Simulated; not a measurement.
Input file:

```
basis:
  gaussian:
    orbitals: def2-TZVPD
crystal:
  periodic: [false, false, false]
  atoms:
    - {symbol: C, position_ang: [-1.194766, -1.055328, 0.719056]}
    - {symbol: F, position_ang: [-1.917159, -1.555134, -0.280004]}
    - {symbol: F, position_ang: [0.581730, 0.369403, 1.958926]}
    - {symbol: Si, position_ang: [0.146720, 0.226815, 0.372886]}
    - {symbol: H, position_ang: [-1.494629, -1.486011, 1.692377]}
output: {forces: true, orbitals: {seedname: orbitals}}
magnetization:
  spin_polarized: true
  initial_magnetization: 1
hamiltonian:
  xc: pbe0
```

Command:

```sh
dft run input.yaml --threads 1 --pin off --max-ram 2610MiB --events-out events.jsonl --progress --plain --runs-dir runs
```

Geometry: r2SCAN-D4/def2-SVP.

Theory: isolated molecule in a Gaussian basis; Kohn-Sham density functional theory, functional PBE0.

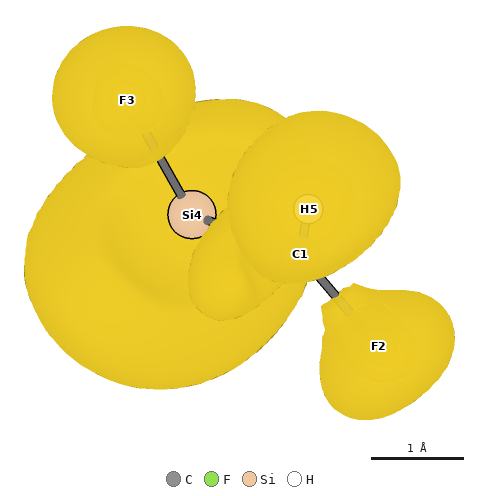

CHF2Si (SMILES F/C=[Si]/F) (doublet). Isosurface of the electron localisation function at 0.75 (yellow), seen at an oblique angle. Only the valence region is drawn (cores and ρ < 0.01 e/Å³ removed).

Where are the electrons localised?

The ELF exceeds this value in one region between bonded C–Si atoms (shared pairs), one region around a hydrogen nucleus, one region on F in which the atom's valence shell and bonds are merged, one lobe on Si, pointing away from the bonds (non-bonding electrons) and one region wrapped around F (its lone pairs, merged into a ring or cap).

Values along some short contacts:
C–F (1.33 Å): the ELF peaks at about 0.85 between the atoms (a shared but strongly polarised pair). Si–F (1.65 Å): the ELF peaks at about 0.80 in the valence shell of F, 0.6 Å from its nucleus, and is about 0.55 at the midpoint.

The run behind this (5 atoms in its input) needed 18 s on one thread of Intel Xeon at 2.5 GHz (Skylake/Cascade Lake). The host was shared, so the time is rough. The program was a development build.
